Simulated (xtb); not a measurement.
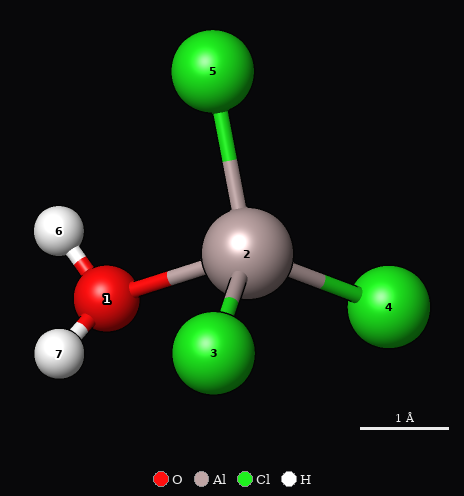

Figure 1. The input geometry (ball-and-stick view, seen at a tilt; atoms are numbered from 1 in the order of the input). Sticks mark near contacts.

Run report: AlH₂Cl₃O, geometry relaxation (part 1 of 4)

AlH₂Cl₃O, SMILES [OH2+][Al-]([Cl])([Cl])[Cl], computed with GFN1-xTB (xtb 6.7.1).

The geometry comes from this level: PBE0-D4/def2-TZVP.

Input (struc.xyz):
```
7
AlCl3H2O
O     -0.70850     0.51670     0.76110
Al     0.32740    -0.53410    -0.51040
Cl     2.09600    -0.66550     0.63600
Cl    -0.75300    -2.30260    -0.78960
Cl     0.29780     0.86400    -2.09280
H     -0.99060     1.35960     0.38110
H     -0.20800     0.69380     1.56900
```

File .CHRG:
```
0
```

File .UHF:
```
0
```

Run as:
```bash
xtb struc.xyz --gfn 1 --ohess vtight -P 1 > out.txt
```

What the program printed:
```
* xtb version 6.7.1
   ID    Z sym.   atoms
    1    8 O      1
    2   13 Al     2
    3   17 Cl     3-5
    4    1 H      6, 7

           -------------------------------------------------
          |                Calculation Setup                |
           -------------------------------------------------

          program call               : xtb struc.xyz --gfn 1 --ohess vtight -P 1
          coordinate file            : struc.xyz
          omp threads                :                     1

           -------------------------------------------------
          |                 G F N 1 - x T B                 |
           -------------------------------------------------

      * Hamiltonian:
        H0-scaling (s, p, d)           1.850000    2.250000    2.000000
        zeta-weighting                 0.000000
      * Dispersion:
        s8                             2.400000
        a1                             0.630000
        a2                             5.000000
        s9                             0.000000
      * Repulsion:
        kExp                           1.500000
        rExp                           1.000000
      * Coulomb:
        alpha                          2.000000
        third order                    atomic
        anisotropic                    false
      * Halogen bond correction:
        rad-scale                      1.300000
        damping                        0.440000

          ...................................................
          :                      SETUP                      :
          :.................................................:
          :  # basis functions                  48          :
          :  # atomic orbitals                  44          :
          :  # shells                           18          :
          :  # electrons                        32          :
          :  # halogen bonds                     3          :
          :  max. iterations                   250          :
          :  Hamiltonian                  GFN1-xTB          :
          :  restarted?                      false          :
          :  GBSA solvation                  false          :
          :  PC potential                    false          :
          :  electronic temp.          300.0000000     K    :
          :  accuracy                    1.0000000          :
          :  -> integral cutoff          0.2500000E+02      :
          :  -> integral neglect         0.1000000E-07      :
          :  -> SCF convergence          0.1000000E-05 Eh   :
          :  -> wf. convergence          0.2000000E-04 e    :
          :  Broyden damping             0.4000000          :
          :  net charge                          0          :
          :  unpaired electrons                  0          :
          ...................................................

 iter      E             dE          RMSdq      gap      omega  full diag
   1    -20.1328228 -0.201328E+02  0.554E+00    5.77       0.0  T
   2    -20.1415238 -0.870104E-02  0.339E+00    5.85       1.0  T
   3    -20.1420052 -0.481375E-03  0.180E-01    5.62       1.0  T
   4    -20.1420912 -0.859892E-04  0.564E-02    5.66       1.0  T
   5    -20.1421048 -0.135994E-04  0.203E-02    5.68       1.9  T
   6    -20.1421055 -0.773113E-06  0.133E-03    5.68      28.5  T
   7    -20.1421056 -0.486305E-08  0.434E-04    5.68      87.0  T
   8    -20.1421056 -0.199503E-09  0.113E-04    5.68     334.3  T
   9    -20.1421056 -0.847002E-10  0.606E-06    5.68    6237.5  T

   *** convergence criteria satisfied after 9 iterations ***

         #    Occupation            Energy/Eh            Energy/eV
      -------------------------------------------------------------
         1        2.0000           -0.9200858             -25.0368
       ...           ...                  ...                  ...
        10        2.0000           -0.5010684             -13.6348
        11        2.0000           -0.4821752             -13.1207
        12        2.0000           -0.4803458             -13.0709
        13        2.0000           -0.4762096             -12.9583
        14        2.0000           -0.4698369             -12.7849
        15        2.0000           -0.4675522             -12.7227
        16        2.0000           -0.4646695             -12.6443 (HOMO)
        17                         -0.2558025              -6.9607 (LUMO)
        18                         -0.2098284              -5.7097
        19                         -0.1352523              -3.6804
        20                         -0.0549967              -1.4965
        21                         -0.0493776              -1.3436
       ...                                ...                  ...
        44                          0.7886221              21.4595
      -------------------------------------------------------------
                  HL-Gap            0.2088670 Eh            5.6836 eV
             Fermi-level           -0.3602360 Eh           -9.8025 eV

 SCC (total)                   0 d,  0 h,  0 min,  0.027 sec
 SCC setup                      ...        0 min,  0.000 sec (  0.519%)
 Dispersion                     ...        0 min,  0.000 sec (  0.130%)
 classical contributions        ...        0 min,  0.000 sec (  0.082%)
 integral evaluation            ...        0 min,  0.008 sec ( 28.844%)
 iterations                     ...        0 min,  0.007 sec ( 25.051%)
 molecular gradient             ...        0 min,  0.012 sec ( 44.257%)
 printout                       ...        0 min,  0.000 sec (  1.036%)

         :::::::::::::::::::::::::::::::::::::::::::::::::::::
         ::                     SUMMARY                     ::
         :::::::::::::::::::::::::::::::::::::::::::::::::::::
         :: total energy             -20.084619623237 Eh    ::
         :: gradient norm              0.011318974986 Eh/a0 ::
         :: HOMO-LUMO gap              5.683560733505 eV    ::
         ::.................................................::
         :: SCC energy               -20.142105553872 Eh    ::
         :: -> electrostatic           0.042453107201 Eh    ::
         :: repulsion energy           0.060784330038 Eh    ::
         :: dispersion energy         -0.003298399402 Eh    ::
         :: halogen bond corr.         0.000000000000 Eh    ::
         :: add. restraining           0.000000000000 Eh    ::
         :: total charge               0.000000000000 e     ::
         :::::::::::::::::::::::::::::::::::::::::::::::::::::

      -----------------------------------------------------------
     |                   =====================                   |
     |                        A N C O P T                        |
     |                   =====================                   |
     |               Approximate Normal Coordinate               |
     |                Rational Function Optimizer                |
      -----------------------------------------------------------
      -----------------------------------------------------------
     |                   =====================                   |
     |                        A N C O P T                        |
     |                   =====================                   |
     |               Approximate Normal Coordinate               |
     |                Rational Function Optimizer                |
      -----------------------------------------------------------

          ...................................................
          :                      SETUP                      :
          :.................................................:
          :   optimization level         verytight          :
          :   max. optcycles                   200          :
          :   ANC micro-cycles                  20          :
          :   degrees of freedom                15          :
          :.................................................:
          :   RF solver                   davidson          :
          :   write xtbopt.log                true          :
          :   linear?                        false          :
          :   energy convergence         0.1000000E-06 Eh   :
          :   grad. convergence          0.2000000E-03 Eh/α :
          :   maxmium RF displ.          1.0000000          :
          :   Hlow (freq-cutoff)         0.1000000E-01      :
          :   Hmax (freq-cutoff)         5.0000000          :
          :   S6 in model hess.         20.0000000          :
          ...................................................

generating ANC from exact Hessian ...
Using Lindh-Hessian (1995)
 Shifting diagonal of input Hessian by    7.3754848562062915E-003
 Lowest  eigenvalues of input Hessian
    0.000000    0.000000    0.000000    0.000000    0.000000    0.000000
    0.010000    0.010032    0.011201    0.011249    0.012682    0.013052
    0.058507    0.067445    0.136101    0.276149    0.311339    0.324518
 Highest eigenvalues
    0.276149    0.311339    0.324518    0.455525    1.255429    1.449810

........................................................................
.............................. CYCLE    1 ..............................
........................................................................

 iter      E             dE          RMSdq      gap      omega  full diag
   1    -20.1421056 -0.201421E+02  0.478E-07    5.68       0.0  T
   2    -20.1421056  0.355271E-14  0.214E-07    5.68  100000.0  T
   3    -20.1421056  0.000000E+00  0.108E-07    5.68  100000.0  T
     SCC iter.                  ...        0 min,  0.002 sec
     gradient                   ...        0 min,  0.013 sec
 * total energy  :   -20.0846196 Eh     change       -0.3090861E-12 Eh
   gradient norm :     0.0113186 Eh/α   predicted     0.0000000E+00 (-100.00%)
   displ. norm   :     0.2757181 α      lambda       -0.1327943E-02
   maximum displ.:     0.2166306 α      in ANC's #4, #1, #6, ...

........................................................................
.............................. CYCLE    2 ..............................
........................................................................

 iter      E             dE          RMSdq      gap      omega  full diag
   1    -20.1459217 -0.201459E+02  0.641E-02    5.74       0.0  T
   2    -20.1459263 -0.460323E-05  0.364E-02    5.73       1.0  T
   3    -20.1459266 -0.317239E-06  0.938E-03    5.72       4.0  T
   4    -20.1459266 -0.239197E-09  0.189E-03    5.72      20.0  T
   5    -20.1459266 -0.615945E-08  0.214E-04    5.72     176.3  T
   6    -20.1459266 -0.708305E-10  0.310E-05    5.72    1218.1  T
   7    -20.1459266 -0.239098E-11  0.344E-06    5.72   10984.4  T
     SCC iter.                  ...        0 min,  0.005 sec
     gradient                   ...        0 min,  0.012 sec
 * total energy  :   -20.0852551 Eh     change       -0.6355184E-03 Eh
   gradient norm :     0.0069433 Eh/α   predicted    -0.7144464E-03 (  12.42%)
   displ. norm   :     0.1317875 α      lambda       -0.5210456E-03
   maximum displ.:     0.0867802 α      in ANC's #1, #8, #6, ...

........................................................................
.............................. CYCLE    3 ..............................
........................................................................

 iter      E             dE          RMSdq      gap      omega  full diag
   1    -20.1472362 -0.201472E+02  0.326E-02    5.76       0.0  T
   2    -20.1472387 -0.248910E-05  0.138E-02    5.76       2.7  T
   3    -20.1472390 -0.300228E-06  0.349E-03    5.76      10.8  T
   4    -20.1472390 -0.397798E-08  0.729E-04    5.76      51.8  T
   5    -20.1472390 -0.234849E-09  0.173E-04    5.76     218.9  T
   6    -20.1472390 -0.264464E-10  0.214E-05    5.76    1763.0  T
     SCC iter.                  ...        0 min,  0.004 sec
     gradient                   ...        0 min,  0.013 sec
 * total energy  :   -20.0856261 Eh     change       -0.3709291E-03 Eh
   gradient norm :     0.0065168 Eh/α   predicted    -0.2650482E-03 ( -28.54%)
   displ. norm   :     0.2036300 α      lambda       -0.5766153E-03
   maximum displ.:     0.1487867 α      in ANC's #8, #1, #6, ...

........................................................................
.............................. CYCLE    4 ..............................
........................................................................

 iter      E             dE          RMSdq      gap      omega  full diag
   1    -20.1452903 -0.201453E+02  0.496E-02    5.68       0.0  T
   2    -20.1452929 -0.256330E-05  0.246E-02    5.68       1.5  T
   3    -20.1452932 -0.372126E-06  0.562E-03    5.68       6.7  T
   4    -20.1452933 -0.124191E-07  0.308E-04    5.68     122.8  T
   5    -20.1452933 -0.202931E-09  0.559E-05    5.68     676.5  T
   6    -20.1452933 -0.492051E-11  0.125E-05    5.68    3021.7  T
     SCC iter.                  ...        0 min,  0.004 sec
     gradient                   ...        0 min,  0.012 sec
 * total energy  :   -20.0859288 Eh     change       -0.3026987E-03 Eh
   gradient norm :     0.0130133 Eh/α   predicted    -0.3002601E-03 (  -0.81%)
   displ. norm   :     0.0448702 α      lambda       -0.1716993E-03
   maximum displ.:     0.0261875 α      in ANC's #4, #1, #8, ...

........................................................................
.............................. CYCLE    5 ..............................
........................................................................

 iter      E             dE          RMSdq      gap      omega  full diag
   1    -20.1467323 -0.201467E+02  0.217E-02    5.68       0.0  T
   2    -20.1467330 -0.744282E-06  0.992E-03    5.68       3.8  T
   3    -20.1467331 -0.665516E-07  0.246E-03    5.68      15.4  T
   4    -20.1467331 -0.267972E-08  0.324E-04    5.68     116.5  T
   5    -20.1467331 -0.187061E-09  0.134E-05    5.68    2811.3  T
   6    -20.1467331 -0.191847E-12  0.417E-06    5.68    9066.8  T
     SCC iter.                  ...        0 min,  0.004 sec
     gradient                   ...        0 min,  0.012 sec
 * total energy  :   -20.0860487 Eh     change       -0.1199216E-03 Eh
   gradient norm :     0.0060663 Eh/α   predicted    -0.8602268E-04 ( -28.27%)
   displ. norm   :     0.0863345 α      lambda       -0.1372123E-03
   maximum displ.:     0.0506604 α      in ANC's #8, #6, #4, ...

........................................................................
.............................. CYCLE    6 ..............................
........................................................................

 iter      E             dE          RMSdq      gap      omega  full diag
   1    -20.1475739 -0.201476E+02  0.215E-02    5.67       0.0  T
   2    -20.1475746 -0.705537E-06  0.995E-03    5.67       3.8  T
   3    -20.1475747 -0.617032E-07  0.256E-03    5.67      14.7  T
   4    -20.1475747 -0.237300E-08  0.375E-04    5.67     100.9  T
   5    -20.1475747 -0.166306E-09  0.831E-05    5.67     454.7  T
   6    -20.1475747 -0.121929E-10  0.586E-06    5.67    6449.2  T
     SCC iter.                  ...        0 min,  0.004 sec
     gradient                   ...        0 min,  0.012 sec
 * total energy  :   -20.0861327 Eh     change       -0.8402006E-04 Eh
   gradient norm :     0.0035801 Eh/α   predicted    -0.6911806E-04 ( -17.74%)
   displ. norm   :     0.0878497 α      lambda       -0.1075429E-03
   maximum displ.:     0.0539290 α      in ANC's #1, #8, #4, ...

........................................................................
.............................. CYCLE    7 ..............................
........................................................................

 iter      E             dE          RMSdq      gap      omega  full diag
   1    -20.1478507 -0.201479E+02  0.143E-02    5.66       0.0  T
   2    -20.1478511 -0.388329E-06  0.674E-03    5.66       5.6  T
   3    -20.1478511 -0.334786E-07  0.224E-03    5.66      16.9  T
   4    -20.1478511 -0.891244E-09  0.224E-04    5.66     168.6  T
   5    -20.1478511 -0.904095E-10  0.372E-05    5.66    1015.4  T
   6    -20.1478511 -0.449418E-11  0.637E-07    5.66   59366.7  T
     SCC iter.                  ...        0 min,  0.004 sec
     gradient                   ...        0 min,  0.012 sec
 * total energy  :   -20.0862065 Eh     change       -0.7374848E-04 Eh
   gradient norm :     0.0027610 Eh/α   predicted    -0.5418622E-04 ( -26.53%)
   displ. norm   :     0.0952785 α      lambda       -0.1152795E-03
   maximum displ.:     0.0526902 α      in ANC's #6, #1, #8, ...

........................................................................
.............................. CYCLE    8 ..............................
........................................................................
```

The xtb run behind this (7 atoms in its input) needed 1.6 s of wall time on one thread of Intel Xeon Platinum 8175M (Skylake/Cascade Lake). The host was shared, so the time is rough.
